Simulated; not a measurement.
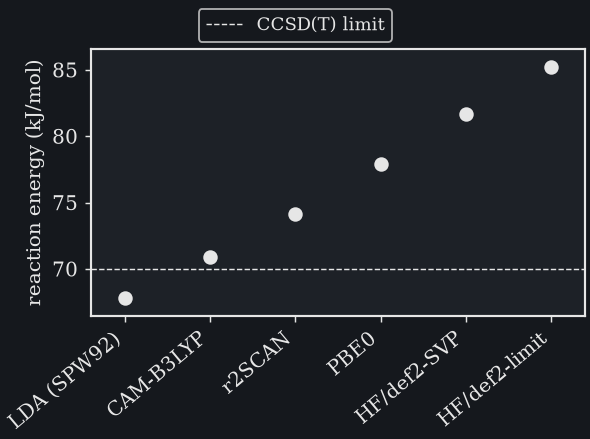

Electronic reaction energy of CH₅MgNS (C[S][Mg][NH2]) + C₂H₇N (CNC) → C₂H₈MgN₂ (C[N](C)[Mg][NH2]) + CH₄S (CS) (SMILES in brackets) at several levels (functionals in def2-TZVPP unless a basis is named), isolated molecules at PBE0-D4 triple-zeta geometries, minima by their frequencies, no zero-point or thermal terms. The line is frozen-core CCSD(T) at the basis limit (MP2 extrapolated from triple and quadruple zeta, plus CCSD(T) less MP2 in a smaller set). The distance of HF/def2-SVP to the limit includes basis error.

What do zero-point energy and temperature add?

Answer. Zero-point change −11.3 kJ/mol; at 298.15 K and 1 bar the CCSD(T) limit plus thermal terms gives an enthalpy of reaction of 58.9 and a free energy of 63.3 kJ/mol (harmonic PBE0-D4 modes, ideal gas).

Give the values.

Answer.
```
        level  kJ/mol  less CCSD(T) limit
  LDA (SPW92)    67.8                −2.2
    CAM-B3LYP    70.9                 0.9
       r2SCAN    74.2                 4.2
         PBE0    77.9                 7.9
  HF/def2-SVP    81.7                11.7
HF/def2-limit    85.2                15.2
CCSD(T) limit    70.0                 0.0
```

Caveats: outer-core shells are correlated without core-valence functions, which makes the correlated values less sure; one conformer of each flexible molecule.
